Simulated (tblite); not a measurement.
**Geometry relaxation, with input and output: C5H9NO2 (part 3 of 4)**

Continued. System: C5H9NO2, SMILES O=[N+]([O-])C1CCCC1. Method: GFN2-xTB geometry optimisation, gas phase (tblite 0.8.0). 

Geometry of the input (Å):
```
O  2.1345  1.5737  -0.7894
N  2.0174  0.4822  -0.1742
O  3.1104  -0.4092  -0.1093
C  0.7819  0.1735  0.4724
C  0.2806  -1.1250  -0.1460
C  -1.1082  -0.7511  -0.7077
C  -1.5130  0.2185  0.3919
C  -0.3070  1.1679  0.3101
H  0.9102  -0.0331  1.5702
H  0.0771  -1.8939  0.6299
H  0.9314  -1.5031  -0.9559
H  -0.9545  -0.1723  -1.6510
H  -1.7540  -1.6113  -0.8189
H  -2.4666  0.6935  0.2362
H  -1.4131  -0.3164  1.3572
H  -0.3451  1.9445  1.0998
H  -0.3889  1.5736  -0.7252
```

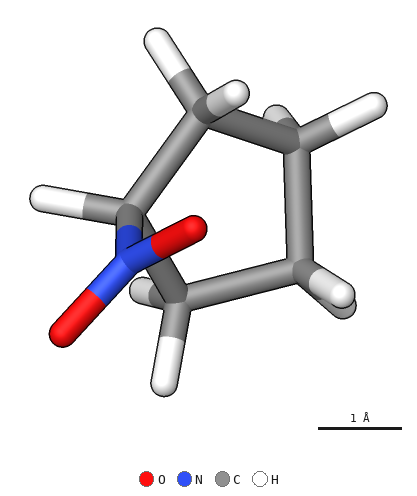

The geometry at step 70 of the log (stick view, seen at a tilt).

Trajectory as extended XYZ, continued:
```
17
Properties=species:S:1:pos:R:3:forces:R:3 step=54 energy=-714.93381
O     1.8379    1.5320   -1.0786   -0.0300  -0.0720   0.0420
N     1.9702    0.5450   -0.3995   -0.0230  -0.0260   0.1060
O     2.9511   -0.1615   -0.3808   -0.0020   0.0480  -0.0490
C     0.8638    0.1116    0.5008   -0.0940  -0.0110   0.0540
C     0.2753   -1.2077   -0.0432    0.0310  -0.0300   0.0160
C    -1.0458   -0.7989   -0.6963    0.0840  -0.0470   0.0020
C    -1.5557    0.3043    0.2291    0.0090  -0.0620  -0.0260
C    -0.2943    1.1103    0.5587   -0.0390   0.0220  -0.0140
H     1.3260   -0.0481    1.4806    0.0670   0.0020  -0.1350
H     0.0876   -1.8911    0.7886    0.0020   0.0660  -0.0630
H     0.9676   -1.6997   -0.7294   -0.0740   0.0170   0.0350
H    -0.8635   -0.3971   -1.6964   -0.0220  -0.0110   0.0760
H    -1.7358   -1.6398   -0.7800    0.0440   0.0950   0.0060
H    -2.3312    0.9067   -0.2394    0.0400   0.0550   0.0180
H    -1.9697   -0.1337    1.1385    0.0130  -0.0280  -0.0030
H    -0.3493    1.5962    1.5323   -0.0520  -0.0120  -0.0350
H    -0.1413    1.8838   -0.1949    0.0450  -0.0060  -0.0290
17
Properties=species:S:1:pos:R:3:forces:R:3 step=57 energy=-714.94058
O     1.7588    1.5127   -1.1297   -0.0380  -0.0130   0.0090
N     1.9397    0.5454   -0.4340   -0.0400   0.0150  -0.0320
O     2.9421   -0.1293   -0.4398   -0.0450  -0.0410   0.0500
C     0.8679    0.1065    0.5093    0.0390   0.0130  -0.0390
C     0.2692   -1.2162   -0.0085    0.0050   0.0400  -0.0140
C    -1.0174   -0.7904   -0.7092   -0.0130   0.0220   0.0130
C    -1.5469    0.3051    0.2096   -0.0210   0.0360   0.0420
C    -0.2927    1.1025    0.5877    0.0100   0.0090  -0.0020
H     1.3827   -0.0419    1.4606    0.0080  -0.0160   0.0100
H     0.0327   -1.8620    0.8360   -0.0090   0.0080   0.0630
H     0.9613   -1.7557   -0.6513    0.0470   0.0130  -0.0590
H    -0.8017   -0.3803   -1.6955    0.0400   0.0150  -0.0250
H    -1.7220   -1.6101   -0.8231    0.0040  -0.0580  -0.0120
H    -2.3075    0.9206   -0.2681    0.0500   0.0170   0.0230
H    -1.9834   -0.1491    1.1016   -0.0030   0.0240  -0.0150
H    -0.3699    1.5491    1.5791   -0.0150  -0.0160  -0.0530
H    -0.1200    1.9052   -0.1346   -0.0200  -0.0680   0.0400
17
Properties=species:S:1:pos:R:3:forces:R:3 step=59 energy=-714.94221
O     1.7376    1.5019   -1.1520   -0.0260  -0.0010   0.0050
N     1.9301    0.5431   -0.4483   -0.0740  -0.0220  -0.0020
O     2.9323   -0.1315   -0.4573   -0.0070  -0.0200   0.0280
C     0.8704    0.1077    0.5092    0.0030   0.0210  -0.0030
C     0.2685   -1.2172    0.0017    0.0180   0.0250   0.0030
C    -1.0085   -0.7853   -0.7129    0.0040  -0.0150  -0.0210
C    -1.5457    0.3059    0.2072    0.0300  -0.0090  -0.0100
C    -0.2935    1.0998    0.5971    0.0180  -0.0120   0.0080
H     1.3930   -0.0367    1.4568    0.0240  -0.0120   0.0040
H     0.0166   -1.8479    0.8556    0.0190   0.0200  -0.0030
H     0.9669   -1.7676   -0.6282   -0.0160   0.0260  -0.0160
H    -0.7768   -0.3716   -1.6948    0.0260   0.0220  -0.0020
H    -1.7119   -1.6040   -0.8436    0.0000  -0.0470   0.0050
H    -2.2998    0.9243   -0.2734    0.0100   0.0360   0.0060
H    -1.9878   -0.1538    1.0922   -0.0230   0.0180   0.0120
H    -0.3760    1.5327    1.5926   -0.0030  -0.0020  -0.0080
H    -0.1225    1.9121   -0.1120   -0.0020  -0.0310  -0.0060
17
Properties=species:S:1:pos:R:3:forces:R:3 step=61 energy=-714.94380
O     1.7034    1.4871   -1.1775   -0.0040  -0.0110  -0.0060
N     1.9122    0.5381   -0.4654    0.0010  -0.0180   0.0290
O     2.9169   -0.1341   -0.4809   -0.0230   0.0290  -0.0060
C     0.8733    0.1094    0.5129   -0.0180   0.0080   0.0400
C     0.2708   -1.2159    0.0135   -0.0070   0.0140   0.0050
C    -0.9974   -0.7833   -0.7150   -0.0100  -0.0140  -0.0190
C    -1.5431    0.3108    0.1984    0.0090  -0.0170  -0.0170
C    -0.2924    1.0970    0.6121   -0.0110  -0.0090   0.0100
H     1.4096   -0.0357    1.4534    0.0230   0.0160  -0.0160
H     0.0086   -1.8354    0.8717    0.0180  -0.0080   0.0020
H     0.9734   -1.7715   -0.6065   -0.0210  -0.0040  -0.0140
H    -0.7519   -0.3732   -1.6949    0.0100   0.0300  -0.0060
H    -1.6988   -1.6030   -0.8513   -0.0090  -0.0300   0.0000
H    -2.2834    0.9396   -0.2935    0.0320  -0.0180   0.0290
H    -2.0038   -0.1503    1.0752   -0.0050   0.0540  -0.0340
H    -0.3868    1.5080    1.6152    0.0170   0.0070   0.0130
H    -0.1174    1.9247   -0.0775   -0.0040  -0.0290  -0.0100
17
Properties=species:S:1:pos:R:3:forces:R:3 step=63 energy=-714.94487
O     1.6664    1.4768   -1.1979   -0.0060  -0.0110  -0.0130
N     1.8951    0.5375   -0.4789    0.0300   0.0140   0.0040
O     2.9067   -0.1237   -0.5027   -0.0070   0.0120  -0.0030
C     0.8758    0.1084    0.5179   -0.0100  -0.0140   0.0040
C     0.2706   -1.2169    0.0249   -0.0090  -0.0130   0.0020
C    -0.9883   -0.7834   -0.7186   -0.0160   0.0130   0.0110
C    -1.5393    0.3147    0.1876   -0.0050   0.0090   0.0140
C    -0.2908    1.0917    0.6278   -0.0090  -0.0060  -0.0010
H     1.4317   -0.0363    1.4461    0.0060   0.0220   0.0200
H    -0.0021   -1.8250    0.8879    0.0140  -0.0190  -0.0020
H     0.9734   -1.7831   -0.5855   -0.0110  -0.0030  -0.0040
H    -0.7292   -0.3740   -1.6959   -0.0100   0.0050   0.0030
H    -1.6906   -1.6029   -0.8571    0.0070   0.0010  -0.0190
H    -2.2649    0.9541   -0.3128    0.0330  -0.0340   0.0130
H    -2.0205   -0.1416    1.0557   -0.0040   0.0370  -0.0340
H    -0.3928    1.4849    1.6372    0.0120  -0.0020   0.0170
H    -0.1083    1.9307   -0.0455   -0.0140  -0.0080  -0.0110
17
Properties=species:S:1:pos:R:3:forces:R:3 step=66 energy=-714.94547
O     1.6482    1.4740   -1.2084   -0.0080  -0.0180   0.0070
N     1.8895    0.5407   -0.4854   -0.0120  -0.0060  -0.0090
O     2.9053   -0.1131   -0.5134    0.0130   0.0040   0.0040
C     0.8782    0.1058    0.5195    0.0080   0.0090  -0.0040
C     0.2704   -1.2190    0.0291    0.0080  -0.0060   0.0100
C    -0.9863   -0.7843   -0.7175    0.0120  -0.0050   0.0090
C    -1.5377    0.3186    0.1826    0.0050   0.0040   0.0020
C    -0.2893    1.0872    0.6381    0.0050   0.0130  -0.0040
H     1.4433   -0.0373    1.4432   -0.0110   0.0170   0.0040
H    -0.0037   -1.8226    0.8949    0.0060  -0.0200  -0.0040
H     0.9704   -1.7907   -0.5795   -0.0030   0.0070   0.0010
H    -0.7228   -0.3791   -1.6958   -0.0170   0.0040   0.0130
H    -1.6868   -1.6054   -0.8561   -0.0050   0.0180  -0.0160
H    -2.2493    0.9622   -0.3295    0.0030   0.0040  -0.0110
H    -2.0387   -0.1278    1.0425   -0.0020  -0.0040   0.0060
H    -0.3921    1.4697    1.6525    0.0040  -0.0180  -0.0140
H    -0.1055    1.9331   -0.0265   -0.0050  -0.0030   0.0050
17
Properties=species:S:1:pos:R:3:forces:R:3 step=68 energy=-714.94572
O     1.6391    1.4694   -1.2157   -0.0080  -0.0200   0.0070
N     1.8860    0.5396   -0.4902   -0.0010  -0.0110   0.0050
O     2.9039   -0.1115   -0.5197   -0.0050   0.0130   0.0050
C     0.8795    0.1060    0.5203    0.0050   0.0070   0.0010
C     0.2711   -1.2196    0.0332    0.0050   0.0000   0.0010
C    -0.9836   -0.7839   -0.7162    0.0050  -0.0090  -0.0050
C    -1.5370    0.3205    0.1806    0.0060  -0.0030  -0.0040
C    -0.2890    1.0865    0.6420    0.0070  -0.0030  -0.0020
H     1.4468   -0.0348    1.4433   -0.0090   0.0180  -0.0130
H    -0.0041   -1.8226    0.8991    0.0050  -0.0110  -0.0030
H     0.9708   -1.7921   -0.5745    0.0030   0.0000  -0.0030
H    -0.7194   -0.3797   -1.6943    0.0050   0.0140   0.0040
H    -1.6838   -1.6039   -0.8596   -0.0190   0.0020   0.0030
H    -2.2429    0.9653   -0.3374   -0.0030   0.0080  -0.0100
H    -2.0457   -0.1240    1.0368    0.0030  -0.0020   0.0130
H    -0.3926    1.4599    1.6593    0.0000  -0.0020  -0.0110
H    -0.1060    1.9367   -0.0170    0.0030  -0.0020   0.0110
17
Properties=species:S:1:pos:R:3:forces:R:3 step=70 energy=-714.94589
O     1.6229    1.4621   -1.2253   -0.0070  -0.0120  -0.0030
N     1.8790    0.5376   -0.4963    0.0070   0.0040   0.0030
O     2.9000   -0.1083   -0.5289   -0.0030   0.0050   0.0100
C     0.8806    0.1061    0.5222   -0.0040  -0.0080  -0.0040
C     0.2715   -1.2205    0.0389    0.0000  -0.0040  -0.0090
C    -0.9791   -0.7835   -0.7165   -0.0070   0.0000  -0.0040
C    -1.5351    0.3227    0.1767   -0.0050  -0.0030   0.0010
C    -0.2882    1.0851    0.6477   -0.0020  -0.0110  -0.0030
H     1.4529   -0.0310    1.4421    0.0010   0.0100  -0.0010
H    -0.0071   -1.8218    0.9051    0.0030   0.0010  -0.0040
H     0.9722   -1.7954   -0.5652    0.0060  -0.0050  -0.0060
H    -0.7111   -0.3789   -1.6934    0.0180   0.0110   0.0000
H    -1.6811   -1.6013   -0.8645   -0.0140  -0.0020   0.0120
H    -2.2354    0.9702   -0.3462    0.0030  -0.0020  -0.0030
H    -2.0512   -0.1210    1.0292    0.0040   0.0040   0.0080
H    -0.3946    1.4490    1.6678   -0.0020   0.0040  -0.0010
H    -0.1034    1.9407   -0.0032    0.0030   0.0090   0.0040
17
Properties=species:S:1:pos:R:3:forces:R:3 step=72 energy=-714.94599
O     1.6123    1.4575   -1.2309   -0.0010  -0.0050  -0.0100
N     1.8750    0.5370   -0.4992   -0.0010   0.0070  -0.0070
O     2.8980   -0.1052   -0.5335    0.0070   0.0000   0.0130
C     0.8812    0.1054    0.5232   -0.0060  -0.0070  -0.0040
C     0.2718   -1.2215    0.0413   -0.0030  -0.0040  -0.0060
C    -0.9771   -0.7835   -0.7171   -0.0050   0.0040   0.0020
C    -1.5339    0.3239    0.1744   -0.0070   0.0000   0.0010
C    -0.2875    1.0837    0.6511   -0.0080   0.0000  -0.0010
H     1.4565   -0.0283    1.4412    0.0060  -0.0040   0.0090
H    -0.0086   -1.8216    0.9078    0.0010   0.0040  -0.0040
H     0.9730   -1.7980   -0.5608    0.0040  -0.0030  -0.0070
H    -0.7054   -0.3785   -1.6930    0.0100   0.0010   0.0050
H    -1.6808   -1.5999   -0.8658   -0.0020   0.0040   0.0070
H    -2.2303    0.9731   -0.3519    0.0040  -0.0060   0.0020
H    -2.0543   -0.1183    1.0252    0.0020   0.0030   0.0030
H    -0.3960    1.4435    1.6726   -0.0010  -0.0040   0.0010
H    -0.1010    1.9427    0.0056    0.0000   0.0110  -0.0020
17
Properties=species:S:1:pos:R:3:forces:R:3 step=75 energy=-714.94607
O     1.6140    1.4566   -1.2311    0.0020  -0.0070  -0.0100
N     1.8764    0.5370   -0.4982   -0.0020  -0.0030   0.0000
O     2.9001   -0.1044   -0.5296    0.0000   0.0090   0.0090
C     0.8808    0.1049    0.5225    0.0010   0.0060   0.0010
C     0.2720   -1.2221    0.0394    0.0010   0.0020   0.0020
C    -0.9784   -0.7838   -0.7163    0.0030   0.0000   0.0010
C    -1.5346    0.3236    0.1752    0.0040   0.0040  -0.0020
C    -0.2880    1.0836    0.6500    0.0030   0.0050   0.0040
H     1.4553   -0.0275    1.4419   -0.0030  -0.0110  -0.0050
H    -0.0062   -1.8233    0.9057    0.0000  -0.0020   0.0000
H     0.9730   -1.7972   -0.5647   -0.0030   0.0030  -0.0010
H    -0.7062   -0.3780   -1.6918   -0.0030  -0.0040   0.0010
H    -1.6830   -1.5998   -0.8633    0.0030   0.0020  -0.0030
H    -2.2300    0.9722   -0.3526   -0.0080   0.0000   0.0040
H    -2.0548   -0.1166    1.0271    0.0010   0.0000  -0.0030
H    -0.3956    1.4436    1.6714   -0.0010  -0.0020   0.0020
H    -0.1019    1.9432    0.0044    0.0000  -0.0020   0.0000
17
Properties=species:S:1:pos:R:3:forces:R:3 step=77 energy=-714.94613
O     1.6141    1.4547   -1.2334   -0.0020  -0.0170  -0.0030
N     1.8766    0.5367   -0.4983    0.0060   0.0060   0.0040
O     2.9017   -0.1028   -0.5264   -0.0040   0.0090   0.0050
C     0.8806    0.1050    0.5222    0.0050   0.0040  -0.0020
C     0.2720   -1.2223    0.0391    0.0030   0.0040   0.0030
C    -0.9787   -0.7837   -0.7156    0.0030   0.0000  -0.0030
C    -1.5349    0.3239    0.1753    0.0040   0.0030   0.0020
C    -0.2881    1.0841    0.6495    0.0060  -0.0030   0.0040
H     1.4551   -0.0282    1.4416   -0.0060  -0.0060  -0.0100
H    -0.0054   -1.8240    0.9052    0.0010  -0.0020   0.0000
H     0.9728   -1.7967   -0.5662   -0.0070   0.0040   0.0040
H    -0.7060   -0.3777   -1.6905   -0.0040  -0.0020  -0.0090
H    -1.6836   -1.5990   -0.8629    0.0000  -0.0050  -0.0040
H    -2.2306    0.9718   -0.3529   -0.0070   0.0020   0.0040
H    -2.0548   -0.1159    1.0276    0.0010  -0.0010  -0.0020
H    -0.3953    1.4421    1.6715   -0.0020   0.0080   0.0030
H    -0.1025    1.9439    0.0041    0.0020  -0.0050   0.0050
17
Properties=species:S:1:pos:R:3:forces:R:3 step=79 energy=-714.94626
O     1.6046    1.4468   -1.2432   -0.0100  -0.0210   0.0000
N     1.8733    0.5364   -0.5009    0.0130   0.0130   0.0030
O     2.9032   -0.0955   -0.5237    0.0070   0.0010   0.0010
C     0.8808    0.1047    0.5222    0.0070  -0.0030  -0.0020
C     0.2719   -1.2230    0.0408    0.0000   0.0050   0.0000
C    -0.9772   -0.7831   -0.7152   -0.0020   0.0030  -0.0080
C    -1.5338    0.3259    0.1735   -0.0040  -0.0040   0.0060
C    -0.2875    1.0839    0.6524    0.0020  -0.0120   0.0010
H     1.4580   -0.0299    1.4393   -0.0020   0.0020   0.0020
H    -0.0063   -1.8243    0.9071    0.0020   0.0030   0.0000
H     0.9723   -1.7984   -0.5642   -0.0080   0.0060   0.0060
H    -0.7008   -0.3776   -1.6890   -0.0090   0.0000  -0.0210
H    -1.6836   -1.5968   -0.8640    0.0010  -0.0080  -0.0060
H    -2.2284    0.9736   -0.3567    0.0040   0.0050   0.0040
H    -2.0568   -0.1128    1.0243   -0.0030  -0.0050   0.0040
H    -0.3960    1.4358    1.6763    0.0000   0.0150   0.0010
H    -0.1008    1.9462    0.0109    0.0030   0.0000   0.0080
17
Properties=species:S:1:pos:R:3:forces:R:3 step=81 energy=-714.94642
O     1.5892    1.4351   -1.2565   -0.0100  -0.0100  -0.0050
N     1.8689    0.5366   -0.5041    0.0070  -0.0040  -0.0020
O     2.9053   -0.0846   -0.5210    0.0220   0.0000   0.0000
C     0.8815    0.1040    0.5225    0.0020  -0.0070   0.0090
C     0.2716   -1.2239    0.0431   -0.0080   0.0040  -0.0050
C    -0.9749   -0.7822   -0.7157   -0.0080   0.0040  -0.0090
C    -1.5320    0.3285    0.1713   -0.0110  -0.0110   0.0010
C    -0.2862    1.0828    0.6571   -0.0050  -0.0070  -0.0010
H     1.4620   -0.0321    1.4365    0.0100   0.0060   0.0250
H    -0.0081   -1.8243    0.9097    0.0000   0.0130   0.0010
H     0.9711   -1.8018   -0.5603    0.0010   0.0050   0.0000
H    -0.6941   -0.3779   -1.6890   -0.0180   0.0010  -0.0150
H    -1.6832   -1.5942   -0.8660    0.0070  -0.0040  -0.0060
H    -2.2240    0.9771   -0.3614    0.0130   0.0100   0.0020
H    -2.0596   -0.1090    1.0195   -0.0070  -0.0130   0.0100
H    -0.3973    1.4291    1.6830    0.0060   0.0070  -0.0060
H    -0.0974    1.9488    0.0216    0.0000   0.0070   0.0020
17
Properties=species:S:1:pos:R:3:forces:R:3 step=84 energy=-714.94725
O     1.5488    1.3823   -1.3021    0.0320  -0.0120  -0.0030
N     1.8655    0.5352   -0.5056    0.0000  -0.0690  -0.0200
O     2.9288   -0.0408   -0.4864   -0.0280   0.0590  -0.0080
C     0.8837    0.1013    0.5232   -0.0070  -0.0090   0.0380
C     0.2689   -1.2241    0.0421   -0.0070  -0.0040  -0.0190
C    -0.9741   -0.7775   -0.7192   -0.0130   0.0010   0.0090
C    -1.5291    0.3323    0.1709   -0.0080   0.0010  -0.0180
C    -0.2830    1.0810    0.6644    0.0020   0.0100   0.0110
H     1.4655   -0.0424    1.4337    0.0320   0.0180   0.0590
H    -0.0070   -1.8267    0.9090   -0.0280   0.0370  -0.0100
H     0.9635   -1.8043   -0.5624    0.0450  -0.0110  -0.0290
H    -0.6876   -0.3746   -1.6928   -0.0350   0.0060   0.0330
H    -1.6852   -1.5869   -0.8731    0.0150   0.0020   0.0000
H    -2.2161    0.9848   -0.3620   -0.0030   0.0250  -0.0070
H    -2.0606   -0.1032    1.0175   -0.0110  -0.0330  -0.0010
H    -0.3969    1.4211    1.6925    0.0160  -0.0220  -0.0040
H    -0.0920    1.9544    0.0402   -0.0010   0.0010  -0.0300
```

Time and hardware: the GFN2-xTB geometry optimisation behind this (17 atoms in its input) took 0.47 s of wall time on one thread of Arm Neoverse V2, with a peak memory of 0.18 GiB. The host was shared with other jobs.
